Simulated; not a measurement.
**Run report: GeH$_{3}$OF$_{2}$, nudged elastic band**

- system: GeH$_{3}$OF$_{2}$, multiplicity 2
- method: UKS revPBE-D4/def2-SVP

It belongs to a series of runs on one base structure; here: band between the two ends. Figures and captions count atoms from 1; the log counts them from 0 in places.

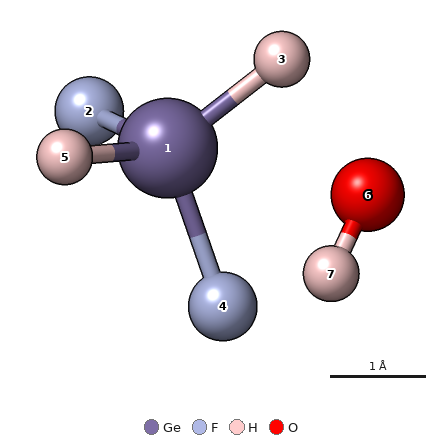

The starting structure (ball-and-stick view, seen at a tilt; atoms are numbered from 1 in the order of the input). Sticks mark near contacts.

Input file
```yaml
crystal:
  periodic: [false, false, false]
  atoms:
    - { symbol: Ge, position_ang: [-0.052531, -0.422484, 0.27018] }
    - { symbol: F, position_ang: [-0.801344, -1.702053, 1.203439] }
    - { symbol: H, position_ang: [1.462741, -0.359108, 0.538916] }
    - { symbol: F, position_ang: [-0.817433, 1.076897, 0.842145] }
    - { symbol: H, position_ang: [-0.539524, -0.586707, -1.188896] }
    - { symbol: O, position_ang: [0.437404, 0.381022, 3.193486] }
    - { symbol: H, position_ang: [-0.263413, 0.917433, 2.736029] }
magnetization:
  spin_polarized: true
  initial_magnetization: 1
basis:
  gaussian: { orbitals: def2-SVP }
hamiltonian:
  xc: revpbe
  dispersion: d4
neb:
  order_check: false
  images: 9
  f_tol: 0.03
  max_iterations: 60
  final_atoms:
    - { symbol: Ge, position_ang: [-0.13623725, 0.05403308, 0.400402] }
    - { symbol: F, position_ang: [-1.336627, 0.33452606, 1.6869869] }
    - { symbol: H, position_ang: [1.07369193, 0.98491094, 0.62066091] }
    - { symbol: F, position_ang: [-0.9821087, 0.68838106, -1.00912358] }
    - { symbol: H, position_ang: [0.0071249, -1.46304201, 0.16115252] }
    - { symbol: O, position_ang: [0.84711662, -0.81679814, 2.72828724] }
    - { symbol: H, position_ang: [-0.04706051, -0.477011, 3.00693301] }
  initial_path:
    images:
      - { positions_ang: [[-0.052531, -0.422484, 0.27018], [-0.801344, -1.702053, 1.203439], [1.462741, -0.359108, 0.538916], [-0.817433, 1.076897, 0.842145], [-0.539524, -0.586707, -1.188896], [0.437404, 0.381022, 3.193486], [-0.263413, 0.917433, 2.736029]] }
      - { positions_ang: [[-0.02699348, -0.35538635, 0.21690747], [-0.64451783, -1.35701227, 1.34844249], [1.47174403, -0.38702569, 0.34683203], [-0.71354276, 1.14329671, 0.54158435], [-0.61913648, -0.69820366, -1.05150129], [0.33183542, 0.32691136, 3.24563012], [-0.3734889, 0.6324199, 2.94740383]] }
      - { positions_ang: [[-0.00145596, -0.2882887, 0.16363494], [-0.48769166, -1.01197153, 1.49344598], [1.48074705, -0.41494338, 0.15474807], [-0.60965251, 1.20969642, 0.24102369], [-0.69874897, -0.80970032, -0.91410659], [0.22626684, 0.27280072, 3.29777424], [-0.48356479, 0.3474068, 3.15877867]] }
      - { positions_ang: [[0.02408156, -0.22119105, 0.11036242], [-0.33086549, -0.6669308, 1.63844947], [1.48975008, -0.44286107, -0.0373359], [-0.50576227, 1.27609612, -0.05953696], [-0.77836145, -0.92119698, -0.77671188], [0.12069825, 0.21869008, 3.34991836], [-0.59364069, 0.06239369, 3.3701535]] }
      - { positions_ang: [[0.04961908, -0.1540934, 0.05708989], [-0.17403932, -0.32189007, 1.78345295], [1.4987531, -0.47077876, -0.22941986], [-0.40187202, 1.34249583, -0.36009761], [-0.85797393, -1.03269363, -0.63931717], [0.01512967, 0.16457944, 3.40206248], [-0.70371658, -0.22261941, 3.58152833]] }
      - { positions_ang: [[0.0751566, -0.08699575, 0.00381736], [-0.01721315, 0.02315066, 1.92845644], [1.50775613, -0.49869646, -0.42150383], [-0.29798178, 1.40889554, -0.66065827], [-0.93758641, -1.14419029, -0.50192247], [-0.09043891, 0.1104688, 3.4542066], [-0.81379248, -0.50763251, 3.79290316]] }
      - { positions_ang: [[0.03287783, -0.05878998, 0.08313429], [-0.28109592, 0.08542574, 1.88016253], [1.42094329, -0.20197498, -0.21307088], [-0.43480716, 1.26479265, -0.73035133], [-0.74864415, -1.20796063, -0.36930747], [0.0970722, -0.07498459, 3.30902272], [-0.66044608, -0.50150821, 3.63570913]] }
      - { positions_ang: [[-0.00940094, -0.03058422, 0.16245122], [-0.54497869, 0.14770082, 1.83186862], [1.33413045, 0.0947465, -0.00463793], [-0.57163254, 1.12068975, -0.80004439], [-0.55970189, -1.27173098, -0.23669247], [0.2845833, -0.26043798, 3.16383885], [-0.50709969, -0.49538391, 3.4785151]] }
      - { positions_ang: [[-0.05167971, -0.00237845, 0.24176814], [-0.80886146, 0.2099759, 1.78357471], [1.24731761, 0.39146798, 0.20379501], [-0.70845793, 0.97658685, -0.86973745], [-0.37075962, -1.33550132, -0.10407748], [0.47209441, -0.44589136, 3.01865498], [-0.3537533, -0.4892596, 3.32132107]] }
      - { positions_ang: [[-0.09395848, 0.02582732, 0.32108507], [-1.07274423, 0.27225098, 1.73528081], [1.16050477, 0.68818946, 0.41222796], [-0.84528331, 0.83248396, -0.93943051], [-0.18181736, -1.39927166, 0.02853752], [0.65960552, -0.63134475, 2.87347111], [-0.2004069, -0.4831353, 3.16412704]] }
      - { positions_ang: [[-0.13623725, 0.05403308, 0.400402], [-1.336627, 0.33452606, 1.6869869], [1.07369193, 0.98491094, 0.62066091], [-0.9821087, 0.68838106, -1.00912358], [0.0071249, -1.46304201, 0.16115252], [0.84711662, -0.81679814, 2.72828724], [-0.04706051, -0.477011, 3.00693301]] }
```

Command:
```bash
dft run input.yaml --threads 4 --pin off --max-ram 5120MiB --backend cpu --events-out ev --progress --plain --runs-dir out
```

What the program printed
```
Engine: dft, aarch64-unknown-linux-gnu
Functional definition: revPBE
  parameter kappa = 1.245
  parameter beta = 0.06672455060314922
  exchange = pbe_x(kappa = kappa, mu = beta*pi^2/3)
  correlation = pbe_c(beta = beta)
964 factors; their error is unknown
mean field evaluation 1: about -64015.6565 eV, gradient 5.1e1 eV
mean field evaluation 2: about -63732.3855 eV, gradient 1.4e2 eV
mean field evaluation 4: about -64017.0562 eV, gradient 2.8e1 eV
mean field evaluation 8: about -64027.0501 eV, gradient 4.8e0 eV
mean field evaluation 16: about -64027.1169 eV, gradient 5.2e-3 eV
mean field evaluation 32: about -64026.8158 eV, gradient 6.2e0 eV
mean field -64027.11692370 eV, -2352.9531478073 hartree, gradient 2.2e-6 eV, S^2 0.751996; 3 other end points of the search recorded, 0 dependent functions left out
the calculation of the forces begins
reference -64027.11696058 eV, -2352.9531491626 hartree; 31, 30 occupied and 58, 59 virtual orbitals, 964 factors
964 factors; their error is unknown
mean field evaluation 64: about -64027.2006 eV, gradient 2.6e-4 eV
mean field -64027.20064470 eV, -2352.9562244973 hartree, gradient 7.7e-6 eV, S^2 0.752185; 4 other end points of the search recorded, 0 dependent functions left out
[... from here on the field's lines of each further geometry are left out, up to the last ...]
NEB iter   1: max|band force component| = 3.161e1 eV/Å  barrier→ = 4.5176 eV  barrier← = 4.6092 eV  Δτ_max = 0.2000 Å  (726 SCF iters)
NEB iter   2: max|band force component| = 5.841e0 eV/Å  barrier→ = 1.7060 eV  barrier← = 1.7976 eV  Δτ_max = 0.2000 Å  (395 SCF iters)
NEB iter   3: max|band force component| = 2.899e0 eV/Å  barrier→ = 0.8280 eV  barrier← = 0.9196 eV  Δτ_max = 0.1973 Å  (416 SCF iters)
NEB iter   4: max|band force component| = 1.534e0 eV/Å  barrier→ = 0.5107 eV  barrier← = 0.6023 eV  Δτ_max = 0.1958 Å  (471 SCF iters)
NEB iter   5: max|band force component| = 9.599e-1 eV/Å  barrier→ = 0.3936 eV  barrier← = 0.4852 eV  Δτ_max = 0.2000 Å  (456 SCF iters)
NEB iter   6: max|band force component| = 7.139e-1 eV/Å  barrier→ = 0.3220 eV  barrier← = 0.4136 eV  Δτ_max = 0.1997 Å  (599 SCF iters)
NEB iter   7: max|band force component| = 6.014e-1 eV/Å  barrier→ = 0.2789 eV  barrier← = 0.3705 eV  Δτ_max = 0.2000 Å  (647 SCF iters)
NEB iter   8: max|band force component| = 3.960e0 eV/Å  barrier→ = 0.9137 eV  barrier← = 1.0053 eV  Δτ_max = 0.1042 Å  (711 SCF iters)
NEB iter   9: max|band force component| = 2.146e0 eV/Å  barrier→ = 0.3565 eV  barrier← = 0.4481 eV  Δτ_max = 0.2000 Å  (764 SCF iters)
NEB iter  10: max|band force component| = 2.165e0 eV/Å  barrier→ = 0.2873 eV  barrier← = 0.3789 eV  Δτ_max = 0.1029 Å  (821 SCF iters)
NEB iter  11: max|band force component| = 4.925e-1 eV/Å  barrier→ = 0.2101 eV  barrier← = 0.3017 eV  CI = image 6  Δτ_max = 0.2000 Å  (746 SCF iters)
NEB iter  12: max|band force component| = 2.562e-1 eV/Å  barrier→ = 0.1921 eV  barrier← = 0.2837 eV  CI = image 6  Δτ_max = 0.2000 Å  (703 SCF iters)
NEB iter  13: max|band force component| = 3.033e-1 eV/Å  barrier→ = 0.1751 eV  barrier← = 0.2667 eV  CI = image 6  Δτ_max = 0.1001 Å  (781 SCF iters)
NEB iter  14: max|band force component| = 3.676e-1 eV/Å  barrier→ = 0.1735 eV  barrier← = 0.2651 eV  CI = image 6  Δτ_max = 0.1009 Å  (716 SCF iters)
NEB iter  15: max|band force component| = 3.644e-1 eV/Å  barrier→ = 0.1648 eV  barrier← = 0.2564 eV  CI = image 6  Δτ_max = 0.2000 Å  (818 SCF iters)
NEB iter  16: max|band force component| = 1.709e-1 eV/Å  barrier→ = 0.1419 eV  barrier← = 0.2335 eV  CI = image 6  Δτ_max = 0.2000 Å  (714 SCF iters)
NEB iter  17: max|band force component| = 1.114e-1 eV/Å  barrier→ = 0.1320 eV  barrier← = 0.2236 eV  CI = image 6  Δτ_max = 0.2000 Å  (730 SCF iters)
NEB iter  18: max|band force component| = 8.893e-2 eV/Å  barrier→ = 0.1136 eV  barrier← = 0.2052 eV  CI = image 6  Δτ_max = 0.2000 Å  (603 SCF iters)
NEB iter  19: max|band force component| = 1.062e-1 eV/Å  barrier→ = 0.0888 eV  barrier← = 0.1804 eV  CI = image 6  Δτ_max = 0.2000 Å  (638 SCF iters)
NEB iter  20: max|band force component| = 1.769e-1 eV/Å  barrier→ = 0.0581 eV  barrier← = 0.1497 eV  CI = image 6  Δτ_max = 0.2000 Å  (558 SCF iters)
NEB iter  21: max|band force component| = 1.321e0 eV/Å  barrier→ = 0.0567 eV  barrier← = 0.1483 eV  CI = image 4  Δτ_max = 0.1851 Å  (599 SCF iters)
NEB iter  22: max|band force component| = 8.503e-1 eV/Å  barrier→ = 0.0568 eV  barrier← = 0.1484 eV  CI = image 4  Δτ_max = 0.1968 Å  (637 SCF iters)
NEB iter  23: max|band force component| = 3.441e-1 eV/Å  barrier→ = 0.0568 eV  barrier← = 0.1484 eV  CI = image 4  Δτ_max = 0.2000 Å  (600 SCF iters)
NEB iter  24: max|band force component| = 9.890e-2 eV/Å  barrier→ = 0.0568 eV  barrier← = 0.1484 eV  CI = image 4  Δτ_max = 0.0478 Å  (529 SCF iters)
NEB iter  25: max|band force component| = 4.363e-2 eV/Å  barrier→ = 0.0568 eV  barrier← = 0.1484 eV  CI = image 4  Δτ_max = 0.0184 Å  (505 SCF iters)
the calculation of the forces begins
reference -64027.18977297 eV, -2352.9558249687 hartree; 31, 30 occupied and 58, 59 virtual orbitals, 964 factors
964 factors; their error is unknown
mean field evaluation 4192: about -64027.0745 eV, gradient 1.5e0 eV
mean field -64027.08535704 eV, -2352.9519877539 hartree, gradient 1.1e-7 eV, S^2 0.751825; 4 other end points of the search recorded, 0 dependent functions left out
the calculation of the forces begins
reference -64027.08539319 eV, -2352.9519890824 hartree; 31, 30 occupied and 58, 59 virtual orbitals, 964 factors
NEB iter  26: max|band force component| = 2.305e-2 eV/Å  barrier→ = 0.0568 eV  barrier← = 0.1484 eV  CI = image 4  Δτ_max = 0.0000 Å  (1491 SCF iters)
```

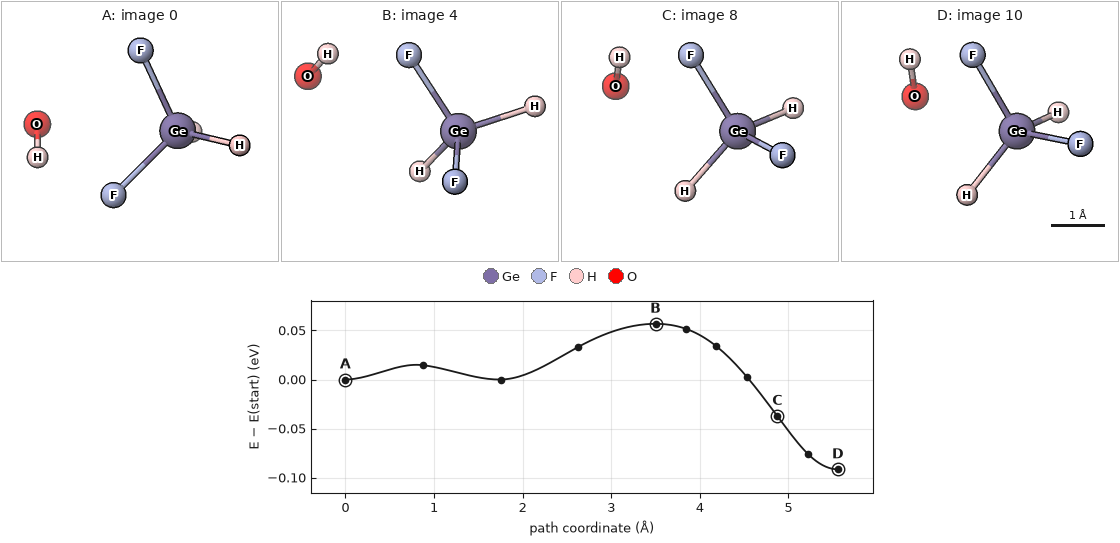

Images of the last band (counted from 0; ball-and-stick, seen at a tilt) above the energy along the path; the line is a cubic interpolation that uses the forces. The highest image is number 4, 0.057 eV above the start and 0.148 eV above the end (the climbing image); the end lies 0.092 eV below the start. A further maximum stands at image 1, 0.015 eV from the start, so the path isn't one elementary step. The path is 5.56 Å long. The band converged in 26 iterations.

```
Total energy: -64027.35195316 eV, -2352.9617849807 hartree
Atom 0 at    -0.103583    -0.152219     0.155181 Å, force     0.000113     0.000015    -0.000066 eV/Å
Atom 1 at    -1.263812    -0.239008     1.496901 Å, force    -0.000051     0.000027     0.000061 eV/Å
Atom 2 at     1.308496     0.014361     0.742738 Å, force    -0.000037    -0.000003    -0.000027 eV/Å
Atom 3 at    -0.539786     1.331480    -0.672739 Å, force    -0.000013    -0.000031     0.000047 eV/Å
Atom 4 at    -0.434614    -1.339248    -0.776456 Å, force     0.000001    -0.000000     0.000017 eV/Å
Atom 5 at     0.693034    -0.173322     3.503242 Å, force     0.000383    -0.000015     0.000158 eV/Å
Atom 6 at    -0.233834    -0.137045     3.146433 Å, force    -0.000396     0.000008    -0.000190 eV/Å
Dipole moment:     0.095194    -0.312133    -0.302128 e Å
this run last wrote the band of iteration 26 to [file]
```

The last band as extended XYZ (Å, eV, eV/Å)
```
7
Properties=species:S:1:pos:R:3:forces:R:3 image=0 energy=-64027.40869
Ge   -0.0525   -0.4225    0.2702    0.0014   0.0058   0.0044
F    -0.8013   -1.7021    1.2034    0.0011  -0.0020   0.0028
H     1.4627   -0.3591    0.5389   -0.0050  -0.0004   0.0019
F    -0.8174    1.0769    0.8421    0.0038  -0.0062  -0.0021
H    -0.5395   -0.5867   -1.1889   -0.0010   0.0025  -0.0037
O     0.4374    0.3810    3.1935    0.0012  -0.0017  -0.0025
H    -0.2634    0.9174    2.7360   -0.0015   0.0021  -0.0008
7
Properties=species:S:1:pos:R:3:forces:R:3 image=1 energy=-64027.39410
Ge   -0.0064   -0.3632    0.3053    0.0002   0.0016  -0.0005
F    -0.8217   -1.5020    1.3749   -0.0010   0.0050   0.0028
H     1.5237   -0.4134    0.4697    0.0000   0.0009  -0.0002
F    -0.6733    1.2307    0.7094    0.0010   0.0025  -0.0050
H    -0.5755   -0.6543   -1.1078    0.0000  -0.0027   0.0008
O     0.4596    0.6073    2.8082    0.0009   0.0022  -0.0008
H    -0.4806    0.3998    3.0356   -0.0011  -0.0094   0.0029
7
Properties=species:S:1:pos:R:3:forces:R:3 image=2 energy=-64027.40871
Ge   -0.0563   -0.2835    0.2284    0.0000   0.0000   0.0001
F    -0.9381   -1.1275    1.5206    0.0001  -0.0007   0.0000
H     1.4548   -0.3369    0.5202    0.0002  -0.0003  -0.0001
F    -0.6436    1.3664    0.2755    0.0002  -0.0001   0.0006
H    -0.5803   -0.9113   -1.0849   -0.0001   0.0003   0.0000
O     0.4773    0.6126    3.1154   -0.0002   0.0003  -0.0004
H    -0.2879   -0.0148    3.0200   -0.0001   0.0004  -0.0001
7
Properties=species:S:1:pos:R:3:forces:R:3 image=3 energy=-64027.37555
Ge   -0.1016   -0.2219    0.1684    0.0017  -0.0054   0.0007
F    -1.1314   -0.7479    1.5164    0.0054  -0.0212  -0.0007
H     1.3569   -0.1392    0.6509    0.0048  -0.0186  -0.0030
F    -0.6718    1.3927   -0.2059    0.0050   0.0043   0.0236
H    -0.4721   -1.1462   -1.0128   -0.0067   0.0101  -0.0122
O     0.6512    0.2957    3.3759   -0.0074   0.0261  -0.0056
H    -0.2053   -0.1282    3.1024   -0.0029   0.0047  -0.0027
7
Properties=species:S:1:pos:R:3:forces:R:3 image=4 energy=-64027.35192
Ge   -0.1036   -0.1522    0.1552    0.0001   0.0000  -0.0001
F    -1.2638   -0.2390    1.4969   -0.0001   0.0000   0.0001
H     1.3085    0.0144    0.7427    0.0000   0.0000   0.0000
F    -0.5398    1.3315   -0.6727    0.0000   0.0000   0.0000
H    -0.4346   -1.3392   -0.7765    0.0000   0.0000   0.0000
O     0.6930   -0.1733    3.5032    0.0004   0.0000   0.0002
H    -0.2338   -0.1370    3.1464   -0.0004   0.0000  -0.0002
7
Properties=species:S:1:pos:R:3:forces:R:3 image=5 energy=-64027.35708
Ge   -0.0907   -0.1640    0.1741    0.0175  -0.0060  -0.0004
F    -1.2632    0.1396    1.4723   -0.0070   0.0178   0.0035
H     1.3286   -0.1139    0.7667   -0.0039   0.0119  -0.0044
F    -0.2904    1.2202   -0.8851   -0.0060   0.0013  -0.0113
H    -0.5859   -1.4203   -0.5761    0.0023  -0.0051   0.0144
O     0.6005   -0.3367    3.4981   -0.0002  -0.0181  -0.0006
H    -0.2729   -0.0197    3.1453   -0.0026  -0.0018  -0.0012
7
Properties=species:S:1:pos:R:3:forces:R:3 image=6 energy=-64027.37487
Ge   -0.1094   -0.1211    0.2030   -0.0180   0.0156   0.0229
F    -1.1931    0.3897    1.5160    0.0186   0.0212  -0.0190
H     1.3422   -0.1165    0.7133    0.0045   0.0300  -0.0063
F    -0.2748    1.1785   -0.9648    0.0001  -0.0118  -0.0190
H    -0.7239   -1.3978   -0.4114    0.0075  -0.0120   0.0348
O     0.5944   -0.5742    3.4042   -0.0332  -0.0221  -0.0229
H    -0.2095   -0.0536    3.1349    0.0207  -0.0209   0.0095
7
Properties=species:S:1:pos:R:3:forces:R:3 image=7 energy=-64027.40596
Ge   -0.1195   -0.0726    0.2438   -0.0050   0.0249   0.0268
F    -1.2195    0.3872    1.5626    0.0133   0.0338  -0.0107
H     1.3353    0.1826    0.6759    0.0064   0.0353  -0.0018
F    -0.5076    1.1071   -0.9979   -0.0089  -0.0246  -0.0259
H    -0.5647   -1.4607   -0.2648    0.0127  -0.0092   0.0512
O     0.6660   -0.6842    3.2588   -0.0260  -0.0428  -0.0368
H    -0.1642   -0.1543    3.1170    0.0074  -0.0174  -0.0028
7
Properties=species:S:1:pos:R:3:forces:R:3 image=8 energy=-64027.44583
Ge   -0.1290   -0.0351    0.2943   -0.0002   0.0158   0.0249
F    -1.2503    0.3893    1.6087    0.0054   0.0444  -0.0031
H     1.2887    0.4518    0.6471    0.0021   0.0388   0.0013
F    -0.7017    0.9864   -1.0167   -0.0058  -0.0314  -0.0189
H    -0.3997   -1.5000   -0.1090    0.0175  -0.0035   0.0573
O     0.7326   -0.7551    3.0869   -0.0196  -0.0443  -0.0529
H    -0.1148   -0.2322    3.0840    0.0004  -0.0198  -0.0086
7
Properties=species:S:1:pos:R:3:forces:R:3 image=9 energy=-64027.48423
Ge   -0.1364    0.0021    0.3534   -0.0024   0.0099   0.0227
F    -1.3002    0.3595    1.6533    0.0004   0.0331  -0.0037
H     1.1945    0.7250    0.6421   -0.0002   0.0275   0.0019
F    -0.8634    0.8453   -1.0102    0.0005  -0.0258  -0.0080
H    -0.1993   -1.5043    0.0280    0.0133   0.0004   0.0423
O     0.7998   -0.7914    2.8837   -0.0148  -0.0260  -0.0458
H    -0.0692   -0.3312    3.0450    0.0032  -0.0190  -0.0093
7
Properties=species:S:1:pos:R:3:forces:R:3 image=10 energy=-64027.50030
Ge   -0.1362    0.0540    0.4004    0.0010  -0.0044   0.0156
F    -1.3366    0.3345    1.6870   -0.0030   0.0028  -0.0011
H     1.0737    0.9849    0.6207    0.0087   0.0051  -0.0008
F    -0.9821    0.6884   -1.0091   -0.0067   0.0030  -0.0086
H     0.0071   -1.4630    0.1612    0.0018  -0.0075  -0.0064
O     0.8471   -0.8168    2.7283    0.0044   0.0006  -0.0063
H    -0.0471   -0.4770    3.0069   -0.0062   0.0004   0.0078
```

Results in brief

| quantity | value |
| --- | --- |
| outcome | converged |
| highest image above the start | 0.057 eV |
| highest image above the end | 0.148 eV |
| hardware | 4 threads of Arm Neoverse V2, 24 GiB of memory available, shared host |
| wall time | 8.4 min (CPU time 32 min) |
| peak memory | 0.22 GiB |

Whether the highest image is a saddle point, and of what order, was not checked.
